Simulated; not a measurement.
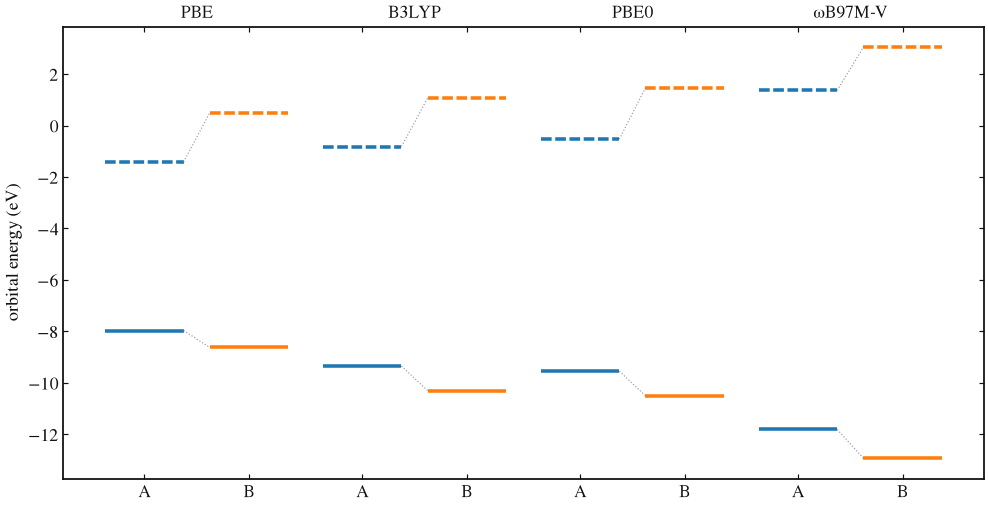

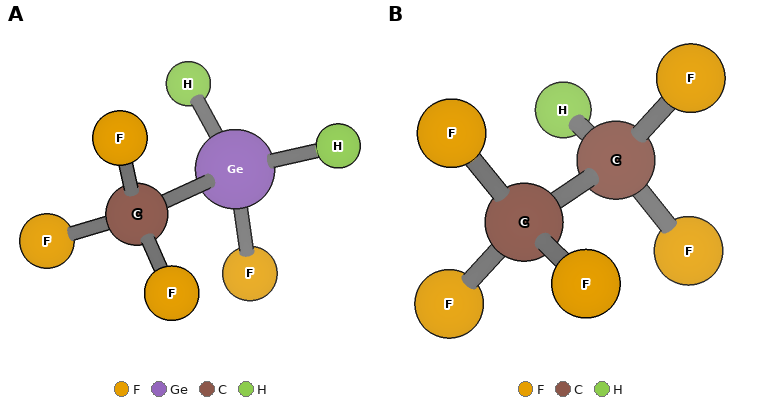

One change: A, CH₂F₄Ge (SMILES [F][GeH2][C](F)(F)F), becomes B, C₂HF₅ (SMILES FC(F)C(F)(F)F). GeH₂F (bound through Ge) on C is replaced by CHF₂ (bound through C). HOMO (solid) and LUMO (dashed) computed in def2-TZVPP at PBE0-D4/def2-TZVP geometries, both minima by their frequencies, gas phase. Empty levels above zero depend strongly on the basis.

What does the change do to HOMO and LUMO?

PBE: the HOMO falls by 0.66 eV, the LUMO rises by 1.92 eV, and the separation goes from 6.55 to 9.13 eV. B3LYP: the HOMO falls by 0.95 eV, the LUMO rises by 1.88 eV, and the separation goes from 8.54 to 11.37 eV. PBE0: the HOMO falls by 0.95 eV, the LUMO rises by 1.99 eV, and the separation goes from 9.02 to 11.96 eV. ωB97M-V: the HOMO falls by 1.11 eV, the LUMO rises by 1.67 eV, and the separation goes from 13.18 to 15.96 eV.

Do the functionals agree on the effect?

They agree on the direction for both levels; the HOMO shift lies between −1.11 and −0.66 eV and the LUMO shift between 1.67 and 1.99 eV, while the separations themselves differ by up to 6.8 eV between functionals.
